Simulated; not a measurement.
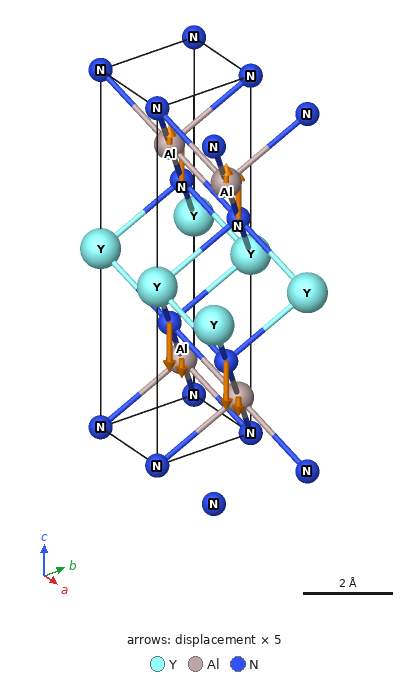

This is a relaxation of crystalline YAl$_{2}$N$_{3}$ (a generated structure, set up in P-3m1) (coarse preliminary run). The starting structure is drawn; orange arrows show the displacements (the part carried along by the change of the cell is left out), 5 times their true length.

The picture is a ball-and-stick view of the cell of the calculation, repeated 2 × 1 × 1 with one cell outlined, seen slightly off an axis.

Method: DFT PBE, scalar-relativistic, plane waves, PAW.

Input
```yaml
crystal:
  lattice:
    - [3.43322166, 0.0, 0.0]
    - [-1.71661083, 2.97325717, 0.0]
    - [0.0, 0.0, 8.40964124]
  atoms:
    - { symbol: "Y", position: [0.0, 0.0, 0.5] }
    - { symbol: Al, position: [0.66666667, 0.33333333, 0.83333333] }
    - { symbol: Al, position: [0.33333333, 0.66666667, 0.16666667] }
    - { symbol: "N", position: [0.33333333, 0.66666667, 0.66666667] }
    - { symbol: "N", position: [0.66666667, 0.33333333, 0.33333333] }
    - { symbol: "N", position: [0.0, 0.0, 0.0] }
basis:
  ecutwfc: 420
kpoints:
  mp_grid: { grid: [6, 6, 2] }
hamiltonian:
  xc: pbe
scf:
  occupations: { method: gaussian, width: 0.1 }
  lower_state_search: "off"
output:
  forces: true
  stress: true
  eigenvalues: true
relax:
  adjacent_minimum: "off"
  f_tol: 0.04
  max_steps: 70
  cell: { stress_tol: 0.4 }
```

Launched with:
```bash
dft run input.yaml --threads 1 --pin off --max-ram 2560MiB --backend cpu --events-out ev --progress --plain --runs-dir out
```

What happened in the run?

The largest moves relative to the cell, 0.23 Å, are those of N4 and N5. N5 goes along −c. By element the largest moves are N 0.23 Å, Al 0.09 Å. Y stays in place. Cell: a = b 3.433 → 3.108 Å (−9.5 %), c 8.410 → 7.554 Å (−10.2 %). Volume −26.4 %. Among the contacts that change: Y1–Y1 3.433 → 3.108 Å, Al2–N4 2.428 → 2.115 Å, Al2–N6 2.428 → 2.140 Å, Y1–N4 2.428 → 2.333 Å. Among the angles between lasting bonds that change: N4–Y1–N4 90.0° → 83.5°, N4–Y1–N5 90.0° → 96.5°, Y1–N4–Y1 90.0° → 83.5°. The space group stays P-3m1 (No. 164). After 6 accepted moves (8 points after the start) the energy has fallen by 542 meV per atom. The largest force component goes from 1.5 to 0.0021 eV/Å. Pressure: −28.97 GPa at the start and 0.01 GPa at the end. The SCF was repeated twice at an unchanged geometry on a basis and grid sized afresh for the cell, which shifted the energy by 2.3 meV per atom at most. Cost: 17 s on 1 thread of AMD EPYC 7R43 64-Core Processor (Zen 3), on a shared host, peak memory 0.41 GiB.
